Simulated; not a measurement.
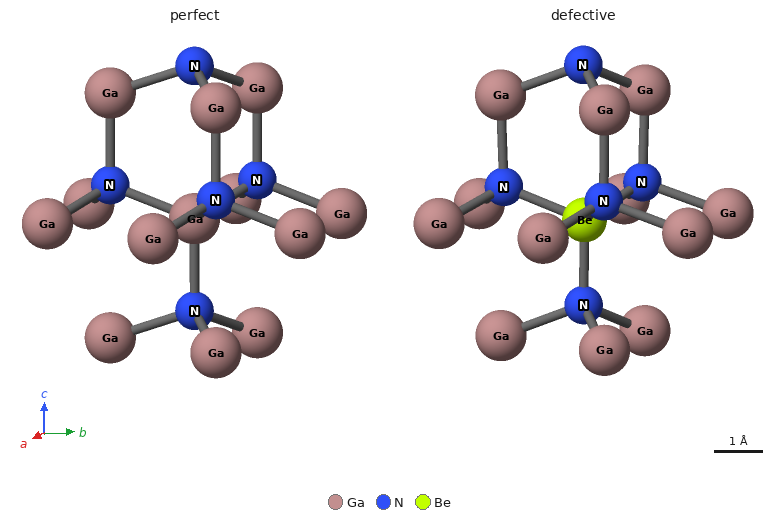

Left: perfect GaN. Right: the same region with one point defect, after relaxing the atoms in a supercell of 96 sites. The picture is a ball-and-stick view of the atoms within 3.3 Å of one point, seen slightly off an axis.

These are results of DFT, HSE06, PAW, plane waves, not measurements. (plane-wave cutoff 420 eV; k-point mesh 1 × 1 × 1; mesh shifted by (0.25, 0.25, 0.25); collinear spin) Fermi-Dirac smearing of 0.01 eV. The axes drawn are those of the host's conventional cell.

**Which defect is it?**

A gallium atom is replaced by beryllium.

The charge state of the cell is 0.

**How does the lattice respond?**

In the host the Ga atom has 4 N at 1.95 Å; the Be atom ends with 4 N at 1.81 to 1.87 Å. Of the host's atoms, a nitrogen atom moves furthest from its site, by 0.12 Å. The cell's net moment is 1.00 μB.

Time and hardware: the HSE06 relaxation behind this (96 atoms in its input) took 2.7 min of wall time on one NVIDIA GB300 GPU, with 8 threads of Arm Neoverse V2. The machine was shared with other jobs. The program was a development build.
